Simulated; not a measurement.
**PbO2 monolayer (2H): from the cell to its phonons**

Aim: the vibrations of PbO2 monolayer (2H), their spectra, and whether the structure is stable.

Calculated with an electronic-structure code; DFT PBE, scalar-relativistic, plane waves, PAW.

## 1. The structure

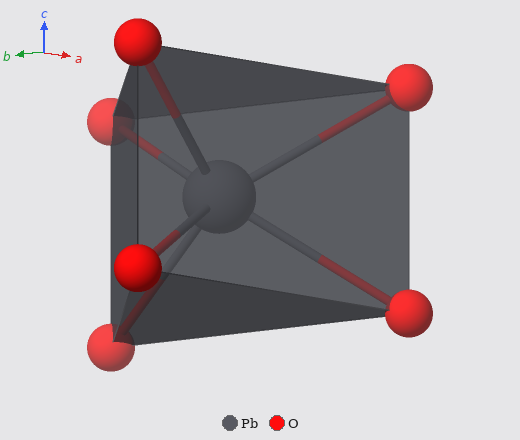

The cell as given, from a free direction (lead dark grey, oxygen red). Some periodic images of atoms are drawn too.

The cell holds 3 atoms: 1 Pb and 2 O. Its edges and angles: a = 3.470 Å, b = 3.470 Å, c = 20.000 Å, α = 90.0°, β = 90.0°, γ = 120.0°. Vacuum lies along c.

## 2. Coarse relaxation

A rough relaxation comes first, because large forces or stress need no tight tolerances yet.

The program solves this slab on a cell height of its own, 28.7 Å, in place of the one typed.

input.yaml

```yaml
crystal:
  lattice:
    - [3.47, 0.0, 0.0]
    - [-1.735, 3.00511, 0.0]
    - [0.0, 0.0, 20.0]
  atoms:
    - { symbol: Pb, position: [0.333333, 0.666667, 0.5] }
    - { symbol: O, position: [0.666667, 0.333333, 0.56125] }
    - { symbol: O, position: [0.666667, 0.333333, 0.43875] }
  periodic: [true, true, false]
kpoints:
  mp_grid: { grid: [6, 6, 1] }
hamiltonian:
  xc: pbe
scf:
  occupations: { method: gaussian, width: 0.1 }
output:
  forces: true
  stress: true
  eigenvalues: true
relax:
  adjacent_minimum: "off"
  f_tol: 0.05
  max_steps: 80
  cell: { stress_2d_tol: 0.02 }
```

Run with:

```bash
$ dft run input.yaml --threads 8 --pin off --max-ram 14336MiB --backend cpu --events-out ev --progress --plain --runs-dir out
```

Numbers of over 12 decimals in the logs are rounded to 6 here.

What it wrote:

```text
[...]
F+E_penalty+E_count = -13037.34328606 eV   max|allowed force component| = 3.372e-3 eV/Å   (the final SCF, on the basis selected at the relaxed cell)
  cell:  # Å, volume = 267.4774 Å³
    - [3.280479, 0, 0.0]
    - [-1.640240, 2.840978, 0.0]
    - [0.0, 0.0, 28.700000]
  atoms:
    - { symbol: Pb, position: [0.333333, 0.666667, 0.348432] }
    - { symbol: O, position: [0.666667, 0.333333, 0.393136] }
    - { symbol: O, position: [0.666667, 0.333333, 0.303728] }
[key lines of the parts left out:]
SCF converged after 6 iterations
Free energy (F): -13037.343286 eV
Fermi energy:    -8.228428 eV
P = ½ c Tr σ = 0.0072 N/m
```

It took 5.8 s on 8 threads of Arm Neoverse V2, shared host; peak memory 0.59 GiB.

Relaxation path:

```
step  energy less that of the first step (eV)  largest force component (eV/Å)  volume (Å³)
   1                                   0.0000                          0.6014       299.28
   2                                  -0.1475                          1.3242       270.34
   3                                  -0.2545                          0.4481       274.60
   4                                  -0.2823                          0.0519       269.03
   5                                  -0.2831                          0.0021       268.20
  6*                                  -0.2748                          0.0036       268.20
   7                                  -0.2754                          0.0034       267.48
  8*                                  -0.2750                          0.0034       267.48
```

Relaxation steps marked * repeat the geometry before them on a plane-wave basis chosen anew for their cell, so energy and pressure can jump there.

The run keeps the 12 symmetry operations that it works with, so distortions that break them were not tested.

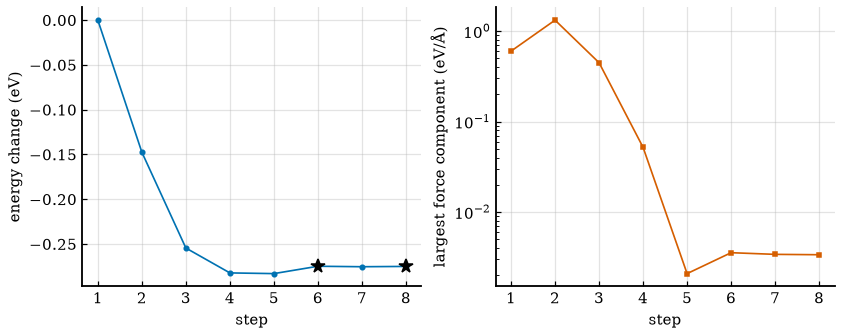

Energy and largest force along the relaxation. Stars mark steps on a basis chosen anew.

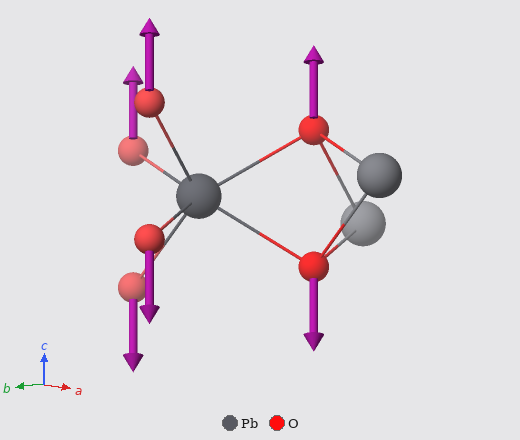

Displacements in the relaxation, exaggerated, measured against the changing cell; the longest in the cell stands for 0.06 Å. Some periodic images of atoms are drawn too.

```
cell as run  before  after  change
      a (Å)   3.470  3.280  -5.5 %
      b (Å)   3.470  3.280  -5.5 %
```

The atoms that moved most (Å, along periodic axes as changes of fractional coordinates times the final cell, across vacuum about the mean position):

```
atom     dx     dy      dz  length
  O2  0.000  0.000   0.058   0.058
  O3  0.000  0.000  -0.058   0.058
```

Final coordinates:

```xyz
3
Lattice="3.2805 0.0000 0.0000 -1.6402 2.8410 0.0000 0.0000 0.0000 28.7000" Properties=species:S:1:pos:R:3
Pb    0.0000    1.8940   10.0000
O     1.6402    0.9470   11.2830
O     1.6402    0.9470    8.7170
```

Numbers from this step:

| Quantity | Value |
| --- | --- |
| gap on the k-mesh | 0 eV |
| area per atom | 3.107 Å² |

The relaxation ends with a largest force component of 0.0034 eV/Å.

## 3. Bringing the structure to rest

Harmonic phonons are second derivatives at a point where the forces vanish, and they are wanted at zero stress, so atoms and cell are relaxed first.

input.yaml

```yaml
crystal:
  lattice:
    - [3.2804792694, 0.0, 0.0]
    - [-1.6402396347, 2.8409783839, 0.0]
    - [0.0, 0.0, 28.7]
  atoms:
    - { symbol: Pb, position: [0.3333333333, 0.6666666667, 0.3484320557] }
    - { symbol: O, position: [0.6666666667, 0.3333333333, 0.3931364957] }
    - { symbol: O, position: [0.6666666667, 0.3333333333, 0.3037276158] }
  periodic: [true, true, false]
kpoints:
  mp_grid: { grid: [15, 15, 1] }
hamiltonian:
  xc: pbe
scf:
  occupations: { method: gaussian, width: 0.1 }
output:
  forces: true
  stress: true
  eigenvalues: true
  write_density: true
  write_potential: true
  elf: true
  volumetric_format: npy
relax:
  adjacent_minimum: "off"
  f_tol: 0.005
  max_steps: 80
  cell: { stress_2d_tol: 0.02 }
```

What it wrote:

```text
[...]
Crystal: 3 atoms, lattice volume = 267.477 Å³
Basis set: ecut = 420 eV, 5303 PW (Γ), exchange–correlation on 48×48×384 points (8 copies of the dense FFT grid, shifted against one another)
Bands: 17, of which v1, the nominal top of the filled ones, is band 13 counted from 1 (12 counted from 0)
Symmetry: 12 space group operations
[...]
k-points: 27 of 225 (time reversal used)
[...]
SCF iter   1: F=—  HF=-13037.346625 eV  |F-HF|=—  |Δ(HF+E_count)|=         —  Δρ=2.96e-3  dr2=1.48e-2  ethr=1.77e-3  ⟨swp⟩=12.3  Hψ=4447  notcnv=0
[...]
SCF iter   8: F=-13037.341761 eV  HF=-13037.341761 eV  |F-HF|=9.46e-11  |Δ(HF+E_count)|=   1.61e-8  Δρ=7.79e-8  dr2=1.24e-11  ethr=1.49e-12  ⟨swp⟩=10.4  Hψ=4024  notcnv=0
SCF 1 converged in 8 iterations: F = -13037.341761 eV  dr2 = 1.24e-11
[...]
relax step   1: F+E_penalty+E_count = -13037.34176079 eV  Δ(F+E_penalty+E_count) = +0.000e0 eV  max|allowed force component| = 8.932e-2 eV/Å  Δτ_max = 0.0000 Å  P = -0.235 N/m  Ω = 267.477 Å³  fix = [c, alpha, beta]  reactions: c -0.000 N/m  (8 SCF iters, dr2 threshold 1.00e-7 eV, accepted)
Crystal: 3 atoms, lattice volume = 265.039 Å³
Basis set: ecut = 420 eV, 5279 PW (Γ), exchange–correlation on 48×48×384 points (8 copies of the dense FFT grid, shifted against one another)
[...]
SCF iter   5: F=-13037.341139 eV  HF=-13037.341139 eV  |F-HF|=1.97e-7  |Δ(HF+E_count)|=   4.73e-7  Δρ=8.67e-6  dr2=1.13e-7  ethr=1.15e-9  ⟨swp⟩=18.3  Hψ=6208  notcnv=0
SCF 2 converged in 5 iterations: F = -13037.341139 eV  dr2 = 1.13e-7
relax step   2: F+E_penalty+E_count = -13037.34113893 eV  Δ(F+E_penalty+E_count) = +6.219e-4 eV  max|allowed force component| = 1.899e-1 eV/Å  Δτ_max = 0.0189 Å  P = +0.266 N/m  Ω = 265.039 Å³  energy of the carried Pulay correction = +1.347e-3 eV  fix = [c, alpha, beta]  (5 SCF iters, dr2 threshold 3.00e-7 eV, rejected (line search))
Crystal: 3 atoms, lattice volume = 266.519 Å³
[...]
SCF iter  10: F=-13037.343119 eV  HF=-13037.343119 eV  |F-HF|=7.28e-12  |Δ(HF+E_count)|=  9.09e-12  Δρ=4.53e-10  dr2=3.51e-16  ethr=1.00e-12  ⟨swp⟩=5.7  Hψ=2093  notcnv=0
SCF 3 converged in 10 iterations: F = -13037.343119 eV  dr2 = 3.51e-16
relax step   3: F+E_penalty+E_count = -13037.34311894 eV  Δ(F+E_penalty+E_count) = -1.358e-3 eV  max|allowed force component| = 4.083e-3 eV/Å  Δτ_max = 0.0064 Å  P = -0.034 N/m  Ω = 266.519 Å³  energy of the carried Pulay correction = +5.281e-4 eV  fix = [c, alpha, beta]  reactions: c -0.000 N/m  (10 SCF iters, accepted)
[...]
relax step   4: F+E_penalty+E_count = -13037.34316154 eV  Δ(F+E_penalty+E_count) = -4.260e-5 eV  max|allowed force component| = 5.497e-4 eV/Å  Δτ_max = 0.0002 Å  P = -0.011 N/m  Ω = 266.450 Å³  energy of the carried Pulay correction = +5.666e-4 eV  fix = [c, alpha, beta]  reactions: c -0.000 N/m  (5 SCF iters, dr2 threshold 1.79e-9 eV, accepted)
[...]
relax step   5: F+E_penalty+E_count = -13037.34258594 eV  Δ(F+E_penalty+E_count) = +5.756e-4 eV  max|allowed force component| = 6.880e-4 eV/Å  Δτ_max = 0.0000 Å  P = -0.022 N/m  Ω = 266.450 Å³  fix = [c, alpha, beta]  reactions: c -0.000 N/m  stress off target by 2.23e-2 N/m on what of the cell is left free  SCF on the basis re-selected at this cell (its energy is not comparable with the rows above)  (7 SCF iters)
[...]
relax step   6: F+E_penalty+E_count = -13037.34262813 eV  Δ(F+E_penalty+E_count) = -4.219e-5 eV  max|allowed force component| = 1.290e-5 eV/Å  Δτ_max = 0.0000 Å  P = -0.001 N/m  Ω = 266.377 Å³  energy of the carried Pulay correction = +4.034e-5 eV  fix = [c, alpha, beta]  reactions: c -0.000 N/m  (6 SCF iters, accepted)
[...]
SCF iter   6: F=-13037.342582 eV  HF=-13037.342582 eV  |F-HF|=5.46e-12  |Δ(HF+E_count)|=  3.09e-11  Δρ=9.09e-9  dr2=1.84e-13  ethr=1.00e-12  ⟨swp⟩=15.8  Hψ=3807  notcnv=0
SCF 7 converged in 6 iterations: F = -13037.342582 eV  dr2 = 1.84e-13
relax step   7: F+E_penalty+E_count = -13037.34258176 eV  Δ(F+E_penalty+E_count) = +4.638e-5 eV  max|allowed force component| = 2.190e-5 eV/Å  Δτ_max = 0.0000 Å  P = -0.002 N/m  Ω = 266.377 Å³  fix = [c, alpha, beta]  reactions: c -0.000 N/m  stress off target by 1.83e-3 N/m on what of the cell is left free  SCF on the basis re-selected at this cell (its energy is not comparable with the rows above)  (6 SCF iters)
[...]
WARN: The output density's exchange-correlation potential varies sharply where the density is thin. Do not read a vacuum level from v_tot or v_xc, or from such a field of the output density. On a cell that repeats whose density bears no net charge and no dipole along the vacuum's axis use v_es (v_loc + v_h of the components); under efield.dipole_correction with no amplitude use v_es + v_field, which holds any externa [...]
SCF converged after 6 iterations
Free energy (F): -13037.342582 eV
[...]
Internal energy: -13037.340674 eV  (E = F + TS)
E sigma→0 (E₀):  -13037.341628 eV
Entropy (-TS):   -0.001908 eV (-0.636 meV/atom)
Fermi energy:    -8.205316 eV
[...]
--- Forces (eV/Å), atoms counted from 1 ---
  atom   1  Pb     0.00000000     0.00000000    -0.00000000
  atom   2  O      0.00000000    -0.00000000    -0.00002190
  atom   3  O      0.00000000    -0.00000000     0.00002190
  max |Σ_I F_I| component: 6.48e-17 eV/Å
--- 2D stress c σ (N/m, compression-positive) ---
       -0.001826       0.000000       0.000000
        0.000000      -0.001826       0.000000
        0.000000       0.000000       0.000000
  P = ½ c Tr σ = -0.0018 N/m
--- Band table (eV; the first three rows and the last of 27) ---
  k-point 0: bands = [... 9 lower, -9.3950, -9.0320, -9.0320, -8.9191, -8.2916, -3.1413, -0.3763, -0.1092]
  k-point 1: bands = [... 9 lower, -9.4478, -9.1821, -9.0309, -8.8863, -8.0599, -2.9460, -0.3086, -0.0281]
  k-point 2: bands = [... 9 lower, -9.5963, -9.5422, -9.0281, -8.8199, -7.6160, -2.4280, -0.1874, 0.2142]
  k-point 26: bands = [... 9 lower, -11.0446, -10.8844, -9.5932, -8.3331, -5.7004, -3.4696, 0.3595, 1.1351]
--- Relaxed structure (5 steps of the walk, 4 accepted, 2 SCFs on fresh bases) ---
[...]
cell:  # Å, volume = 266.3771 Å³
    - [3.273725, 0.0, 0.0]
    - [-1.636862, 2.835129, 0.0]
    - [0.0, 0.0, 28.7]
  atoms:
    - { symbol: Pb, position: [0.333333, 0.666667, 0.348432] }
    - { symbol: O, position: [0.666667, 0.333333, 0.393355] }
    - { symbol: O, position: [0.666667, 0.333333, 0.303509] }
```

Wall time 15 s (8 threads); peak memory 0.7 GiB.

Relaxation path:

```
step  energy less that of the first step (eV)  largest force component (eV/Å)  volume (Å³)
   1                                   0.0000                          0.0893       267.48
   2                                   0.0006                          0.1899       265.04
   3                                  -0.0014                          0.0041       266.52
   4                                  -0.0014                          0.0006       266.45
  5*                                  -0.0008                          0.0007       266.45
   6                                  -0.0009                          0.0000       266.38
  7*                                  -0.0008                          0.0000       266.38
```

Relaxation steps marked * repeat the geometry before them on a plane-wave basis chosen anew for their cell, so energy and pressure can jump there. Relaxation step 2 was tried and not accepted.

Forces are held to the 12 operations that the run works with; a distortion that breaks them can't arise in this run.

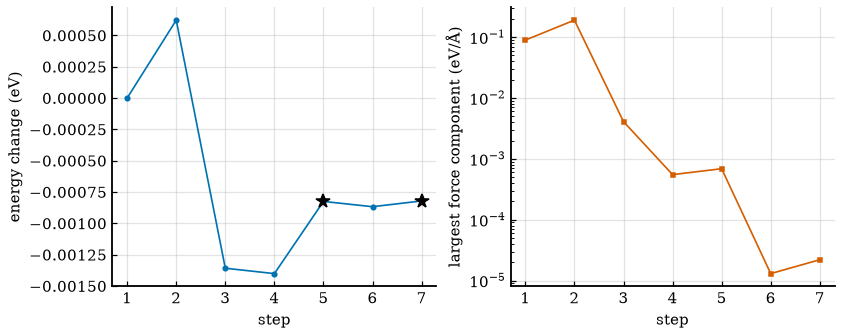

Energy and largest force along the relaxation. Stars mark steps on a basis chosen anew.

```
cell as run  before  after  change
      a (Å)   3.280  3.274  -0.2 %
      b (Å)   3.280  3.274  -0.2 %
```

Final coordinates:

```xyz
3
Lattice="3.2737 0.0000 0.0000 -1.6369 2.8351 0.0000 0.0000 0.0000 28.7000" Properties=species:S:1:pos:R:3
Pb    0.0000    1.8901   10.0000
O     1.6369    0.9450   11.2893
O     1.6369    0.9450    8.7107
```

This step gave:

```yaml
area_per_atom: 3.094 Å²
```

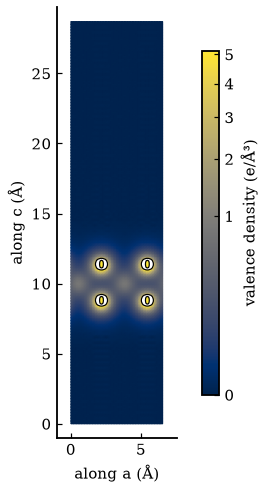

Valence density in the ac plane at fractional y = 0.333, with atoms of O within 0.2 Å of it. It is the smooth field of the valence electrons, not physical close to the nuclei. The colour scale is stretched toward low values.

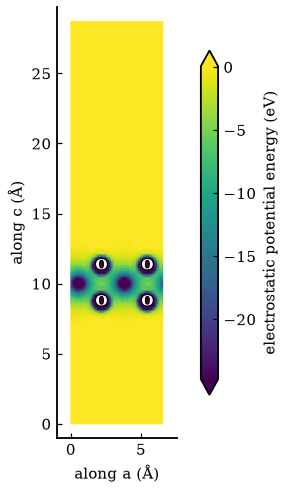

Electrostatic potential energy in the ac plane at fractional y = 0.333, with atoms of O within 0.2 Å of it. With pseudopotentials it is smooth inside the atoms' cores, unlike the true potential.

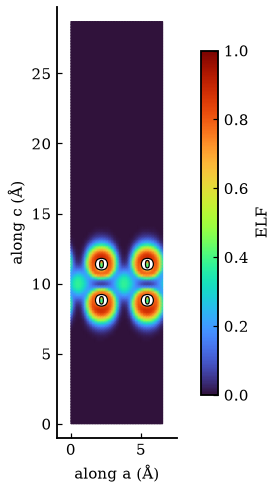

ELF in the ac plane at fractional y = 0.333, with atoms of O within 0.2 Å of it. It is the smooth field of the valence electrons, not physical close to the nuclei.

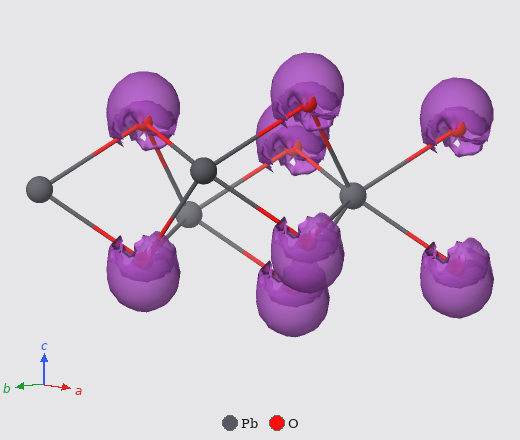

Surface of ELF = 0.8. 2×2×1 cells are drawn.

The relaxation ends with a largest force component of 2.2e-5 eV/Å.

## 4. Tight relaxation

Phonons need a cell at rest on their own settings, so the relaxation is repeated with tight tolerances on forces and stress, using the mesh and the filling of the phonon run that follows.

input.yaml, the sections that differ from step 3:

```yaml
crystal:
  lattice:
    - [3.2737247553, 0.0, 0.0]
    - [-1.6368623777, 2.8351288031, 0.0]
    - [0.0, 0.0, 28.7]
  atoms:
    - { symbol: Pb, position: [0.3333333333, 0.6666666667, 0.3484320557] }
    - { symbol: O, position: [0.6666666667, 0.3333333333, 0.3933547973] }
    - { symbol: O, position: [0.6666666667, 0.3333333333, 0.3035093142] }
  periodic: [true, true, false]
kpoints:
  mp_grid: { grid: [18, 18, 1] }
scf:
  occupations: { method: methfessel_paxton, width: 0.15 }
relax:
  adjacent_minimum: "off"
  f_tol: 0.001
  max_steps: 60
  cell: { stress_2d_tol: 0.002 }
# hamiltonian, output: as in step 3
```

What it wrote:

```text
[...]
Crystal: 3 atoms, lattice volume = 266.377 Å³
Basis set: ecut = 420 eV, 5303 PW (Γ), exchange–correlation on 48×48×384 points (8 copies of the dense FFT grid, shifted against one another)
Bands: 17, of which v1, the nominal top of the filled ones, is band 13 counted from 1 (12 counted from 0)
Symmetry: 12 space group operations
[...]
--- Relaxed structure (4 steps of the walk, 3 accepted, 1 SCFs on fresh bases) ---
[...]
cell:  # Å, volume = 266.1779 Å³
    - [3.272500, 2.88566664784533e-11, 0]
    - [-1.636250, 2.834068, 0]
    - [0, 0, 28.7]
  atoms:
    - { symbol: Pb, position: [0.333333, 0.666667, 0.348432] }
    - { symbol: O, position: [0.666667, 0.333333, 0.393386] }
    - { symbol: O, position: [0.666667, 0.333333, 0.303478] }
[key lines of the parts left out:]
SCF converged after 7 iterations
Free energy (F): -13037.337564 eV
Fermi energy:    -8.262398 eV
P = ½ c Tr σ = -0.0018 N/m
```

Wall time 14 s (8 threads); peak memory 0.74 GiB.

Little changed from the start: no atom moved by 0.005 Å and no cell edge by 0.1 %.

Numbers from this step:

| Quantity | Value |
| --- | --- |
| area per atom | 3.091 Å² |

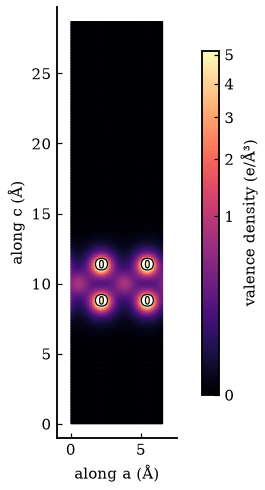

Valence density in the ac plane at fractional y = 0.333, with atoms of O within 0.2 Å of it. It is the smooth field of the valence electrons, not physical close to the nuclei. The colour scale is stretched toward low values.

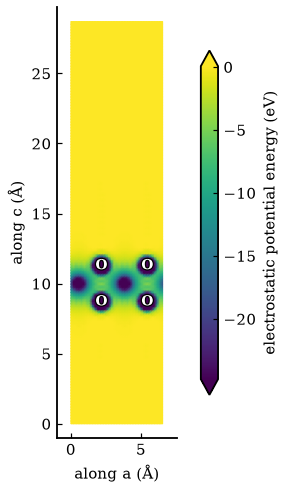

Electrostatic potential energy in the ac plane at fractional y = 0.333, with atoms of O within 0.2 Å of it. With pseudopotentials it is smooth inside the atoms' cores, unlike the true potential.

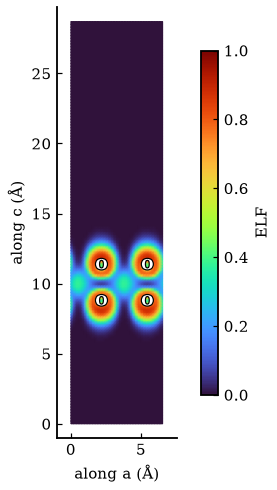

ELF in the ac plane at fractional y = 0.333, with atoms of O within 0.2 Å of it. It is the smooth field of the valence electrons, not physical close to the nuclei.

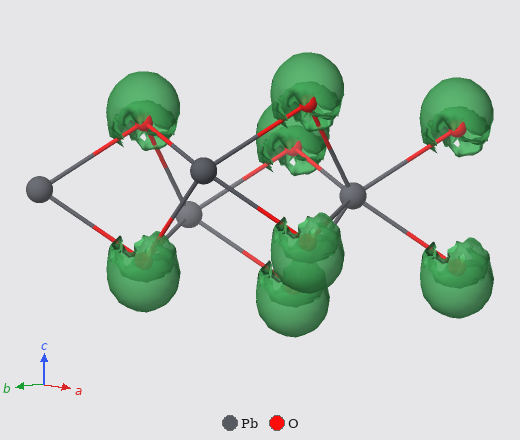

Surface of ELF = 0.8. 2×2×1 cells are drawn.

The largest force component left is 0.39 meV/Å, within the tolerances set.

(Part 1 of 2 ends here.)

[Logs are printed without paths, hosts, clocks, repeated set-up lines and the standing remarks that a program may print on its own settings, such as how far it seeks lower states.]

[Hosts, paths, dates, database ids (printed as entryN), source tags and the programs' standing remarks are cut or masked in the printed files.]
